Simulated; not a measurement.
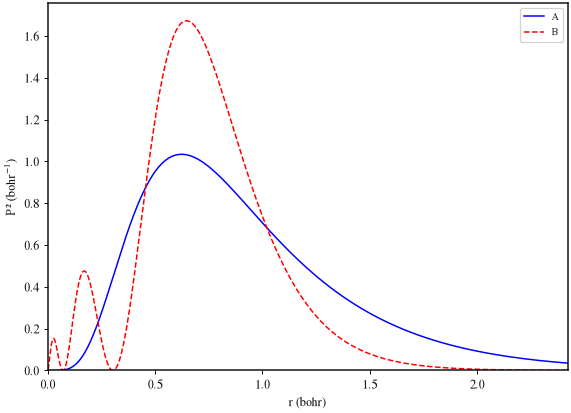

Ni²⁺ (Z = 28, 26 electrons) in the configuration [Ne] 3s1.75 3p6 3d8 4f0.25 (3s: 1 up, 0.75 down, 3d: 5 up, 3 down, 4f: 0.25 up, 0 down). Level of theory: non-relativistic Kohn-Sham, PBE, spin-polarised, spherical densities, point nucleus. Computed with the in-house radial solver.

The plot shows the radial probability densities P² of 3s up and 3d up.

**Which curve belongs to which orbital?**

A is 3d up; B is 3s up. 3s up: outer maximum at 0.647 bohr, ⟨r⟩ = 0.748 bohr, 2 nodes, eigenvalue −132.8 eV; 3d up: outer maximum at 0.624 bohr, ⟨r⟩ = 0.932 bohr, 0 nodes, eigenvalue −33.3 eV.

The run behind this took 0.22 s (wall time) on one thread (processor not recorded).
